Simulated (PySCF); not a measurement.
**MgC (triplet) at other levels of theory**

Starting from one script, swap the method and compare what comes out for MgC (triplet).

Computed with PySCF 2.14.0. Level: method and basis as typed in the scripts.

3 further runs of the same task are left out: 3 that didn't finish.

## Step 1: The system as given

MgC (triplet): 2 atoms, charge 0, spin multiplicity 3.

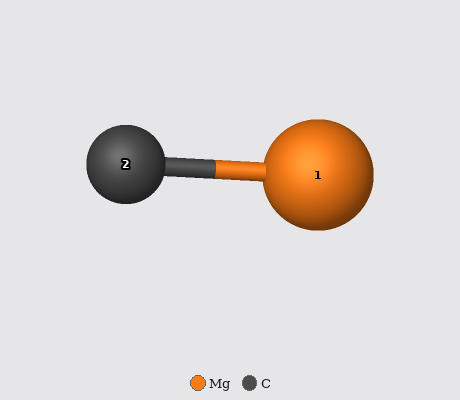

As it starts; magnesium orange, carbon dark grey; atoms are numbered from 1 in the order of the file.

## Step 2: The base run

Contents of input.py:

```python
from pyscf import gto, dft

mol = gto.M(
    atom='Mg 0 0 0; C 0 0 2.065',
    basis='6-31g*',
    charge=0,
    spin=2,
    verbose=4,
)
mf = dft.UKS(mol, xc='lda,vwn')
mf.kernel()
mf.stability(internal=True, external=True)
mf.dip_moment()
print('orbital energies (hartree):', [e[max(0, n-3):n+3].round(4) for e, n in zip(mf.mo_energy, mol.nelec)])
```

Run with:

```sh
$ OMP_NUM_THREADS=1 python input.py
```

The log of this run is left out.

Base result: E(SCF) = -236.637339 Eh, 12 cycles, ⟨S²⟩ = 2.360, μ = 2.80 D, internal stable; real -> complex stable; UHF/UKS -> GHF/GKS unstable.

⟨S²⟩ = 2.36 against 2.00 for a pure state: the determinant is spin-contaminated. The bond length is a typed value, not an optimised one. The triplet is typed in the script; nothing here shows that it is the ground state.

## Step 3: NEVPT2 (ROHF)

Run 1 changes step after the SCF: stability → nevpt2; SCF type: UKS → ROHF; functional: lda,vwn → none (Hartree–Fock); active space: none → 8 electrons in 8 orbitals.

Contents of input.py:

```python
from pyscf import gto, scf, mcscf, mrpt

mol = gto.M(
    atom='Mg 0 0 0; C 0 0 2.065',
    basis='6-31g*',
    charge=0,
    spin=2,
    verbose=4,
)
mf = scf.ROHF(mol)
mf.kernel()
mc = mcscf.CASSCF(mf, 8, 8)
mc.kernel()
mc.analyze()
mrpt.NEVPT(mc).kernel()
mf.dip_moment()
print('orbital energies (hartree):', mf.mo_energy[..., max(0, mol.nelec[1]-3):mol.nelec[0]+3].round(4))
```

Run with:

```sh
$ OMP_NUM_THREADS=1 python input.py
```

The log of the run:

```text
[lines on the frontier levels of each cycle are left out]
PySCF version 2.14.0

[INPUT] verbose = 4
[INPUT] num. atoms = 2
[INPUT] num. electrons = 18
[INPUT] charge = 0
[INPUT] spin (= nelec alpha-beta = 2S) = 2
[INPUT] symmetry False subgroup None
[INPUT] Mole.unit = angstrom
[INPUT] Symbol           X                Y                Z      unit          X                Y                Z       unit  Magmom
[INPUT]  1 Mg     0.000000000000   0.000000000000   0.000000000000 AA    0.000000000000   0.000000000000   0.000000000000 Bohr   0.0
[INPUT]  2 C      0.000000000000   0.000000000000   2.065000000000 AA    0.000000000000   0.000000000000   3.902284447227 Bohr   0.0

nuclear repulsion = 18.4507308407942
number of shells = 14
number of NR pGTOs = 78
number of NR cGTOs = 32
basis = 6-31g*
ecp = {}

******** <class 'pyscf.scf.rohf.ROHF'> ********
method = ROHF
initial guess = minao
damping factor = 0
level_shift factor = 0
DIIS = <class 'pyscf.scf.diis.CDIIS'>
diis_start_cycle = 1
diis_space = 8
diis_damp = 0
SCF conv_tol = 1e-09
SCF conv_tol_grad = None
SCF max_cycles = 50
direct_scf = True
direct_scf_tol = 1e-13
num. doubly occ = 8  num. singly occ = 2
Set gradient conv threshold to 3.16228e-05
init E= -237.085984372763
cycle= 1 E= -237.225452306235  delta_E= -0.139  |g|= 0.178  |ddm|= 0.904
cycle= 2 E= -237.240940606195  delta_E= -0.0155  |g|= 0.19  |ddm|= 0.438
cycle= 3 E= -237.260080697674  delta_E= -0.0191  |g|= 0.0362  |ddm|= 0.17
cycle= 4 E= -237.261714644141  delta_E= -0.00163  |g|= 0.0179  |ddm|= 0.0734
cycle= 5 E= -237.26210408997  delta_E= -0.000389  |g|= 0.00595  |ddm|= 0.0415
cycle= 6 E= -237.262164434361  delta_E= -6.03e-05  |g|= 0.00237  |ddm|= 0.0179
cycle= 7 E= -237.262174595335  delta_E= -1.02e-05  |g|= 0.000712  |ddm|= 0.00904
cycle= 8 E= -237.262175944178  delta_E= -1.35e-06  |g|= 0.000227  |ddm|= 0.00342
cycle= 9 E= -237.26217606296  delta_E= -1.19e-07  |g|= 3.06e-05  |ddm|= 0.000926
cycle= 10 E= -237.262176064515  delta_E= -1.55e-09  |g|= 4.98e-06  |ddm|= 0.000146
cycle= 11 E= -237.262176064544  delta_E= -2.83e-11  |g|= 1.15e-06  |ddm|= 1.48e-05
Extra cycle  E= -237.262176064545  delta_E= -8.81e-13  |g|= 6.9e-07  |ddm|= 3.26e-06
converged SCF energy = -237.262176064545

******** <class 'pyscf.mcscf.mc1step.CASSCF'> ********
CAS (5e+3e, 8o), ncore = 5, nvir = 19
max_cycle_macro = 50
max_cycle_micro = 4
conv_tol = 1e-07
conv_tol_grad = None
orbital rotation max_stepsize = 0.02
orbital rotation threshold for CI restart = 0.01
augmented hessian ah_max_cycle = 30
augmented hessian ah_conv_tol = 1e-12
augmented hessian ah_linear dependence = 1e-14
augmented hessian ah_level shift = 1e-08
augmented hessian ah_start_tol = 2.5
augmented hessian ah_start_cycle = 3
augmented hessian ah_grad_trust_region = 3
kf_trust_region = 3
kf_interval = 4
ci_response_space = 4
ci_grad_trust_region = 3
with_dep4 0
natorb = False
canonicalization = True
sorting_mo_energy = False
ao2mo_level = 2
internal_rotation = False
******** <class 'pyscf.fci.direct_spin1.FCISolver'> ********
max. cycles = 50
conv_tol = 1e-08
davidson only = False
linear dependence = 1e-12
level shift = 0.001
max iter space = 12
nroots = 1
pspace_size = 400
spin = None
CASCI E = -237.312717894269  S^2 = 2.0000000
Set conv_tol_grad to 0.000316228
macro iter   1 ( 21 JK    4 micro), CASSCF E = -237.342101070637  dE = -2.93831764e-02  S^2 = 2.0000000
               |grad[o]|=0.0802  |grad[c]|=0.0295  |ddm|=0.121  |maxRot[o]|= 0.28
macro iter   2 ( 20 JK    4 micro), CASSCF E = -237.348144216422  dE = -6.04314578e-03  S^2 = 2.0000000
               |grad[o]|=0.0312  |grad[c]|=0.011  |ddm|=0.015  |maxRot[o]|=0.291
macro iter   3 ( 11 JK    4 micro), CASSCF E = -237.348634515337  dE = -4.90298916e-04  S^2 = 2.0000000
               |grad[o]|=0.00435  |grad[c]|=0.00456  |ddm|=0.0159  |maxRot[o]|=0.0908
macro iter   4 (  9 JK    4 micro), CASSCF E = -237.348663631854  dE = -2.91165171e-05  S^2 = 2.0000009
               |grad[o]|=0.00216  |grad[c]|=0.00118  |ddm|=0.00623  |maxRot[o]|=0.021
macro iter   5 (  3 JK    1 micro), CASSCF E = -237.348664394081  dE = -7.62226819e-07  S^2 = 2.0000008
               |grad[o]|=0.000478  |grad[c]|=0.000445  |ddm|=0.000621  |maxRot[o]|=0.00175
macro iter   6 (  3 JK    1 micro), CASSCF E = -237.348664652634  dE = -2.58552603e-07  S^2 = 2.0000006
               |grad[o]|=0.000242  |grad[c]|=0.000289  |ddm|=0.000254  |maxRot[o]|=0.00116
macro iter   7 (  3 JK    1 micro), CASSCF E = -237.348664753962  dE = -1.01328510e-07  S^2 = 2.0000005
               |grad[o]|=0.000147  |grad[c]|=0.000189  |ddm|=0.000141  |maxRot[o]|=0.000773
macro iter   8 (  3 JK    1 micro), CASSCF E = -237.348664793282  dE = -3.93199286e-08  S^2 = 2.0000004
               |grad[o]|=8.24e-05  |grad[c]|=0.000123  |ddm|=0.000106  |maxRot[o]|=0.000461
1-step CASSCF converged in   8 macro ( 73 JK  20 micro) steps
CASSCF canonicalization
Density matrix diagonal elements [1.99998953 1.97150568 1.51801715 0.99577136 0.99577242 0.49286868
 0.01306445 0.01301074]
CASSCF energy = -237.348664793282
CASCI E = -237.348664793282  E(CI) = -17.7524148666991  S^2 = 2.0000004
Natural occ [1.99998987 1.9836865  1.51674435 0.99767617 0.99767135 0.48196066
 0.01115959 0.01111153]
Natural orbital (expansion on meta-Lowdin AOs) in CAS space
               #1        #2        #3        #4        #5
0 Mg 1s         -0.00000  -0.00001   0.00023   0.00000   0.00000
0 Mg 2s          0.00000   0.00147  -0.00044   0.00000   0.00000
0 Mg 3s          0.00000   0.31869   0.72390  -0.00000   0.00000
0 Mg 4s         -0.00000  -0.02184  -0.03407  -0.00000  -0.00000
0 Mg 2px         0.55778   0.00000  -0.00000  -0.00011  -0.00010
0 Mg 2py         0.82999   0.00000  -0.00000   0.00007  -0.00015
0 Mg 2pz         0.00000  -0.00010   0.00028  -0.00000  -0.00000
0 Mg 3px         0.00048  -0.00000  -0.00000   0.13445   0.09042
0 Mg 3py         0.00071  -0.00000  -0.00000  -0.09035   0.13457
0 Mg 3pz         0.00000   0.06480  -0.13906   0.00000   0.00000
0 Mg 4px        -0.00059  -0.00000  -0.00000  -0.00608  -0.00416
0 Mg 4py        -0.00088  -0.00000  -0.00000   0.00408  -0.00619
0 Mg 4pz        -0.00000  -0.02087  -0.04399  -0.00000  -0.00000
0 Mg 3dxy        0.00000   0.00001   0.00003   0.00000   0.00000
0 Mg 3dyz       -0.00039  -0.00000   0.00000  -0.04058   0.06036
0 Mg 3dz^2       0.00000   0.01292   0.05789  -0.00000  -0.00000
0 Mg 3dxz       -0.00026  -0.00000   0.00000   0.06039   0.04056
0 Mg 3dx2-y2    -0.00000  -0.00000  -0.00001   0.00000  -0.00000
1 C 1s          -0.00000   0.01919  -0.00178   0.00000  -0.00000
1 C 2s           0.00000   0.92362  -0.35709  -0.00000   0.00000
1 C 3s           0.00000   0.03939  -0.07408   0.00000   0.00000
1 C 2px          0.00006  -0.00000  -0.00000   0.81236   0.54584
1 C 2py          0.00008  -0.00000  -0.00000  -0.54585   0.81234
1 C 2pz         -0.00000  -0.19291  -0.56315  -0.00000   0.00000
1 C 3px         -0.00017  -0.00000  -0.00000   0.08414   0.05654
1 C 3py         -0.00026  -0.00000  -0.00000  -0.05654   0.08415
1 C 3pz          0.00000  -0.02449   0.00255  -0.00000  -0.00000
1 C 3dxy        -0.00000  -0.00000   0.00000   0.00000   0.00000
1 C 3dyz        -0.00034  -0.00000   0.00000   0.00898  -0.01336
1 C 3dz^2        0.00000   0.01859   0.00491   0.00000   0.00000
1 C 3dxz        -0.00023  -0.00000   0.00000  -0.01336  -0.00898
1 C 3dx2-y2      0.00000   0.00000  -0.00000   0.00000  -0.00000
               #6        #7        #8
0 Mg 1s          0.00019   0.00000   0.00000
0 Mg 2s          0.00022   0.00000   0.00000
0 Mg 3s          0.50719   0.00000   0.00000
0 Mg 4s          0.01434  -0.00000  -0.00000
0 Mg 2px         0.00000  -0.00033  -0.00040
0 Mg 2py         0.00000  -0.00049   0.00027
0 Mg 2pz         0.00264  -0.00000  -0.00000
0 Mg 3px        -0.00000   0.36071   0.53494
0 Mg 3py        -0.00000   0.53678  -0.35948
0 Mg 3pz        -0.35567   0.00000   0.00000
0 Mg 4px         0.00000  -0.09632  -0.13935
0 Mg 4py         0.00000  -0.14333   0.09364
0 Mg 4pz         0.03223  -0.00000  -0.00000
0 Mg 3dxy        0.00002   0.00000   0.00000
0 Mg 3dyz        0.00000   0.34440  -0.23240
0 Mg 3dz^2       0.08633  -0.00000   0.00000
0 Mg 3dxz        0.00000   0.23143   0.34584
0 Mg 3dx2-y2    -0.00001  -0.00000   0.00000
1 C 1s           0.00069  -0.00000   0.00000
1 C 2s           0.01764  -0.00000  -0.00000
1 C 3s          -0.15339  -0.00000   0.00000
1 C 2px          0.00000  -0.10355  -0.15395
1 C 2py          0.00000  -0.15409   0.10345
1 C 2pz          0.75452   0.00000   0.00000
1 C 3px         -0.00000   0.20965   0.31349
1 C 3py         -0.00000   0.31199  -0.21066
1 C 3pz          0.11566  -0.00000  -0.00000
1 C 3dxy         0.00000   0.00000   0.00000
1 C 3dyz         0.00000  -0.37489   0.25300
1 C 3dz^2       -0.03199   0.00000   0.00000
1 C 3dxz         0.00000  -0.25192  -0.37649
1 C 3dx2-y2     -0.00000  -0.00000   0.00000
<mo_coeff-mcscf|mo_coeff-hf>  1      1        1.00000000
<mo_coeff-mcscf|mo_coeff-hf>  2      2        0.99985685
<mo_coeff-mcscf|mo_coeff-hf>  3      3        0.99999713
<mo_coeff-mcscf|mo_coeff-hf>  4      5        0.99999941
<mo_coeff-mcscf|mo_coeff-hf>  5      4        0.99998128
<mo_coeff-mcscf|mo_coeff-hf>  6      6        0.99999959
<mo_coeff-mcscf|mo_coeff-hf>  7      7        0.99970170
<mo_coeff-mcscf|mo_coeff-hf>  8      8        0.99435394
<mo_coeff-mcscf|mo_coeff-hf>  9      9        0.99956771
<mo_coeff-mcscf|mo_coeff-hf>  10     10       0.99956765
<mo_coeff-mcscf|mo_coeff-hf>  11     11       0.96156687
<mo_coeff-mcscf|mo_coeff-hf>  12     12       0.53770195
<mo_coeff-mcscf|mo_coeff-hf>  12     21       0.58001855
<mo_coeff-mcscf|mo_coeff-hf>  13     13       0.53734040
<mo_coeff-mcscf|mo_coeff-hf>  13     22       0.58165563
<mo_coeff-mcscf|mo_coeff-hf>  14     14       0.99703594
<mo_coeff-mcscf|mo_coeff-hf>  15     12      -0.76979337
<mo_coeff-mcscf|mo_coeff-hf>  15     16       0.55440891
<mo_coeff-mcscf|mo_coeff-hf>  16     13      -0.76932680
<mo_coeff-mcscf|mo_coeff-hf>  16     17       0.55328405
<mo_coeff-mcscf|mo_coeff-hf>  17     15       0.96777541
<mo_coeff-mcscf|mo_coeff-hf>  18     17      -0.70878162
<mo_coeff-mcscf|mo_coeff-hf>  18     22       0.64031720
<mo_coeff-mcscf|mo_coeff-hf>  19     16      -0.70470816
<mo_coeff-mcscf|mo_coeff-hf>  19     21       0.64536091
<mo_coeff-mcscf|mo_coeff-hf>  20     18       0.99542479
<mo_coeff-mcscf|mo_coeff-hf>  21     20       0.94487075
<mo_coeff-mcscf|mo_coeff-hf>  22     19       0.94487075
<mo_coeff-mcscf|mo_coeff-hf>  23     23       0.99808682
<mo_coeff-mcscf|mo_coeff-hf>  24     24       0.94223186
<mo_coeff-mcscf|mo_coeff-hf>  25     25       0.94313115
<mo_coeff-mcscf|mo_coeff-hf>  26     26       0.99623691
<mo_coeff-mcscf|mo_coeff-hf>  27     27       0.99926420
<mo_coeff-mcscf|mo_coeff-hf>  28     30       0.67616958
<mo_coeff-mcscf|mo_coeff-hf>  28     31      -0.62618405
<mo_coeff-mcscf|mo_coeff-hf>  29     30       0.62681510
<mo_coeff-mcscf|mo_coeff-hf>  29     31       0.67685100
<mo_coeff-mcscf|mo_coeff-hf>  30     28       0.83897866
<mo_coeff-mcscf|mo_coeff-hf>  30     29      -0.54416342
<mo_coeff-mcscf|mo_coeff-hf>  31     28       0.54416342
<mo_coeff-mcscf|mo_coeff-hf>  31     29       0.83897866
<mo_coeff-mcscf|mo_coeff-hf>  32     32       0.99997922
** Largest CI components **
  [alpha occ-orbitals] [beta occ-orbitals]            CI coefficient
  [0 1 2 3 4]          [0 1 2]                         0.803721995005
  [0 1 2 3 4]          [0 1 5]                         0.146011753230
  [0 1 2 3 5]          [0 1 4]                         0.205760047650
  [0 1 2 4 5]          [0 1 3]                        -0.205751028818
  [0 1 3 4 5]          [0 1 2]                        -0.264854758345
  [0 1 3 4 5]          [0 1 5]                        -0.375382935734
 ** Mulliken pop on meta-lowdin orthogonal AOs  **
 ** Mulliken pop  **
pop of  0 Mg 1s           2.00000
pop of  0 Mg 2s           2.00000
pop of  0 Mg 3s           1.12035
pop of  0 Mg 4s           0.00281
pop of  0 Mg 2px          1.99999
pop of  0 Mg 2py          1.99999
pop of  0 Mg 2pz          1.99997
pop of  0 Mg 3px          0.03083
pop of  0 Mg 3py          0.03086
pop of  0 Mg 3pz          0.09863
pop of  0 Mg 4px          0.00038
pop of  0 Mg 4py          0.00038
pop of  0 Mg 4pz          0.00430
pop of  0 Mg 3dxy         0.00000
pop of  0 Mg 3dyz         0.00720
pop of  0 Mg 3dz^2        0.00901
pop of  0 Mg 3dxz         0.00721
pop of  0 Mg 3dx2-y2      0.00000
pop of  1 C 1s            1.99998
pop of  1 C 2s            1.88646
pop of  1 C 3s            0.02276
pop of  1 C 2px           0.95602
pop of  1 C 2py           0.95600
pop of  1 C 2pz           0.82925
pop of  1 C 3px           0.01184
pop of  1 C 3py           0.01183
pop of  1 C 3pz           0.00765
pop of  1 C 3dxy          0.00000
pop of  1 C 3dyz          0.00254
pop of  1 C 3dz^2         0.00122
pop of  1 C 3dxz          0.00254
pop of  1 C 3dx2-y2       0.00000
 ** Mulliken atomic charges  **
charge of    0Mg =      0.68810
charge of    1C =     -0.68810
Mulliken spin population analysis on meta-Lowdin AOs:
 ** Mulliken pop on meta-lowdin orthogonal AOs  **
 ** Mulliken pop  **
pop of  0 Mg 1s          -0.00000
pop of  0 Mg 2s           0.00000
pop of  0 Mg 3s          -0.30492
pop of  0 Mg 4s           0.00061
pop of  0 Mg 2px         -0.00000
pop of  0 Mg 2py         -0.00000
pop of  0 Mg 2pz         -0.00000
pop of  0 Mg 3px          0.02798
pop of  0 Mg 3py          0.02801
pop of  0 Mg 3pz         -0.03686
pop of  0 Mg 4px          0.00029
pop of  0 Mg 4py          0.00030
pop of  0 Mg 4pz          0.00167
pop of  0 Mg 3dxy        -0.00000
pop of  0 Mg 3dyz         0.00644
pop of  0 Mg 3dz^2       -0.00411
pop of  0 Mg 3dxz         0.00644
pop of  0 Mg 3dx2-y2     -0.00000
pop of  1 C 1s            0.00001
pop of  1 C 2s            0.02866
pop of  1 C 3s           -0.00882
pop of  1 C 2px           0.86365
pop of  1 C 2py           0.86366
pop of  1 C 2pz           0.50044
pop of  1 C 3px           0.01076
pop of  1 C 3py           0.01076
pop of  1 C 3pz           0.00087
pop of  1 C 3dxy         -0.00000
pop of  1 C 3dyz          0.00196
pop of  1 C 3dz^2         0.00026
pop of  1 C 3dxz          0.00196
pop of  1 C 3dx2-y2      -0.00000
 ** Mulliken atomic charges  **
charge of    0Mg =     12.27415
charge of    1C =      3.72585
spop of 0 Mg 1s        -0.00000
spop of 0 Mg 2s         0.00000
spop of 0 Mg 3s        -0.30492
spop of 0 Mg 4s         0.00061
spop of 0 Mg 2px       -0.00000
spop of 0 Mg 2py       -0.00000
spop of 0 Mg 2pz       -0.00000
spop of 0 Mg 3px        0.02798
spop of 0 Mg 3py        0.02801
spop of 0 Mg 3pz       -0.03686
spop of 0 Mg 4px        0.00029
spop of 0 Mg 4py        0.00030
spop of 0 Mg 4pz        0.00167
spop of 0 Mg 3dxy      -0.00000
spop of 0 Mg 3dyz       0.00644
spop of 0 Mg 3dz^2     -0.00411
spop of 0 Mg 3dxz       0.00644
spop of 0 Mg 3dx2-y2   -0.00000
spop of 1 C 1s          0.00001
spop of 1 C 2s          0.02866
spop of 1 C 3s         -0.00882
spop of 1 C 2px         0.86365
spop of 1 C 2py         0.86366
spop of 1 C 2pz         0.50044
spop of 1 C 3px         0.01076
spop of 1 C 3py         0.01076
spop of 1 C 3pz         0.00087
spop of 1 C 3dxy       -0.00000
spop of 1 C 3dyz        0.00196
spop of 1 C 3dz^2       0.00026
spop of 1 C 3dxz        0.00196
spop of 1 C 3dx2-y2    -0.00000
Mulliken atomic spins:
spin of  0Mg =     -0.27415
spin of  1C =      2.27415

******** <class 'pyscf.mrpt.nevpt2.NEVPT'> ********
NEVPT2 (5e+3e, 8o), ncore = 5, nvir = 19
root = 0
Natural occ [1.99998987 1.9836865  1.51674435 0.99767617 0.99767135 0.48196066
 0.01115959 0.01111153]
Natural orbital (expansion on meta-Lowdin AOs) in CAS space
               #1        #2        #3        #4        #5
0 Mg 1s         -0.00000  -0.00001   0.00023   0.00000   0.00000
0 Mg 2s          0.00000   0.00147  -0.00044   0.00000   0.00000
0 Mg 3s          0.00000   0.31869   0.72390  -0.00000   0.00000
0 Mg 4s         -0.00000  -0.02184  -0.03407  -0.00000  -0.00000
0 Mg 2px         0.55778   0.00000  -0.00000  -0.00011  -0.00010
0 Mg 2py         0.82999   0.00000  -0.00000   0.00007  -0.00015
0 Mg 2pz         0.00000  -0.00010   0.00028  -0.00000  -0.00000
0 Mg 3px         0.00048  -0.00000  -0.00000   0.13445   0.09042
0 Mg 3py         0.00071  -0.00000  -0.00000  -0.09035   0.13457
0 Mg 3pz         0.00000   0.06480  -0.13906   0.00000   0.00000
0 Mg 4px        -0.00059  -0.00000  -0.00000  -0.00608  -0.00416
0 Mg 4py        -0.00088  -0.00000  -0.00000   0.00408  -0.00619
0 Mg 4pz        -0.00000  -0.02087  -0.04399  -0.00000  -0.00000
0 Mg 3dxy        0.00000   0.00001   0.00003   0.00000   0.00000
0 Mg 3dyz       -0.00039  -0.00000   0.00000  -0.04058   0.06036
0 Mg 3dz^2       0.00000   0.01292   0.05789  -0.00000  -0.00000
0 Mg 3dxz       -0.00026  -0.00000   0.00000   0.06039   0.04056
0 Mg 3dx2-y2    -0.00000  -0.00000  -0.00001   0.00000  -0.00000
1 C 1s          -0.00000   0.01919  -0.00178   0.00000  -0.00000
1 C 2s           0.00000   0.92362  -0.35709  -0.00000   0.00000
1 C 3s           0.00000   0.03939  -0.07408   0.00000   0.00000
1 C 2px          0.00006  -0.00000  -0.00000   0.81236   0.54584
1 C 2py          0.00008  -0.00000  -0.00000  -0.54585   0.81234
1 C 2pz         -0.00000  -0.19291  -0.56315  -0.00000   0.00000
1 C 3px         -0.00017  -0.00000  -0.00000   0.08414   0.05654
1 C 3py         -0.00026  -0.00000  -0.00000  -0.05654   0.08415
1 C 3pz          0.00000  -0.02449   0.00255  -0.00000  -0.00000
1 C 3dxy        -0.00000  -0.00000   0.00000   0.00000   0.00000
1 C 3dyz        -0.00034  -0.00000   0.00000   0.00898  -0.01336
1 C 3dz^2        0.00000   0.01859   0.00491   0.00000   0.00000
1 C 3dxz        -0.00023  -0.00000   0.00000  -0.01336  -0.00898
1 C 3dx2-y2      0.00000   0.00000  -0.00000   0.00000  -0.00000
               #6        #7        #8
0 Mg 1s          0.00019   0.00000   0.00000
0 Mg 2s          0.00022   0.00000   0.00000
0 Mg 3s          0.50719   0.00000   0.00000
0 Mg 4s          0.01434  -0.00000  -0.00000
0 Mg 2px         0.00000  -0.00033  -0.00040
0 Mg 2py         0.00000  -0.00049   0.00027
0 Mg 2pz         0.00264  -0.00000  -0.00000
0 Mg 3px        -0.00000   0.36071   0.53494
0 Mg 3py        -0.00000   0.53678  -0.35948
0 Mg 3pz        -0.35567   0.00000   0.00000
0 Mg 4px         0.00000  -0.09632  -0.13935
0 Mg 4py         0.00000  -0.14333   0.09364
0 Mg 4pz         0.03223  -0.00000  -0.00000
0 Mg 3dxy        0.00002   0.00000   0.00000
0 Mg 3dyz        0.00000   0.34440  -0.23240
0 Mg 3dz^2       0.08633  -0.00000   0.00000
0 Mg 3dxz        0.00000   0.23143   0.34584
0 Mg 3dx2-y2    -0.00001  -0.00000   0.00000
1 C 1s           0.00069  -0.00000   0.00000
1 C 2s           0.01764  -0.00000  -0.00000
1 C 3s          -0.15339  -0.00000   0.00000
1 C 2px          0.00000  -0.10355  -0.15395
1 C 2py          0.00000  -0.15409   0.10345
1 C 2pz          0.75452   0.00000   0.00000
1 C 3px         -0.00000   0.20965   0.31349
1 C 3py         -0.00000   0.31199  -0.21066
1 C 3pz          0.11566  -0.00000  -0.00000
1 C 3dxy         0.00000   0.00000   0.00000
1 C 3dyz         0.00000  -0.37489   0.25300
1 C 3dz^2       -0.03199   0.00000   0.00000
1 C 3dxz         0.00000  -0.25192  -0.37649
1 C 3dx2-y2     -0.00000  -0.00000   0.00000
<CAS-nat-orb|mo-hf>  6      6        0.99999947
<CAS-nat-orb|mo-hf>  7      7        0.99224990
<CAS-nat-orb|mo-hf>  8      8        0.98800704
<CAS-nat-orb|mo-hf>  9      9       -0.67050617
<CAS-nat-orb|mo-hf>  9      10       0.74042051
<CAS-nat-orb|mo-hf>  10     9        0.74041686
<CAS-nat-orb|mo-hf>  10     10       0.67050286
<CAS-nat-orb|mo-hf>  11     11       0.95782528
<CAS-nat-orb|mo-hf>  12     12       0.53522165
<CAS-nat-orb|mo-hf>  12     21       0.58633872
<CAS-nat-orb|mo-hf>  13     13       0.53486095
<CAS-nat-orb|mo-hf>  13     22       0.58796798
Sr    (-1)',   E = -0.03232350568069
Si    (+1)',   E = -0.00017922931236
Sijrs (0)  ,   E = -0.00098880594776
Sijr  (+1) ,   E = -0.00064288961770
Srsi  (-1) ,   E = -0.00159320818730
Srs   (-2) ,   E = -0.02410480447124
Sij   (+2) ,   E = -0.00010277785894
Sir   (0)' ,   E = -0.00138158340379
Nevpt2 Energy = -0.061316804479776
Dipole moment(X, Y, Z, Debye):  0.00000,  0.00000, -2.27658
orbital energies (hartree): [-2.293  -0.7008 -0.2576 -0.1052 -0.1052  0.0112  0.0678  0.0678]
```

Wall time 1.6 s (1 thread of Intel Xeon 6975P-C, shared host).

Outcome: E(SCF) = -237.262176 Eh, 11 cycles, E(CAS) − E(SCF) = -0.08649 Eh, NEVPT2 = -0.06132 Eh, μ = 2.28 D (of the SCF density).

Natural occupations of the active orbitals: 2.00, 1.98, 1.52, 1.00, 1.00, 0.48, 0.01, 0.01. 2 lie more than 0.1 from a whole number, so several configurations matter.

[end of part 1 of 2]
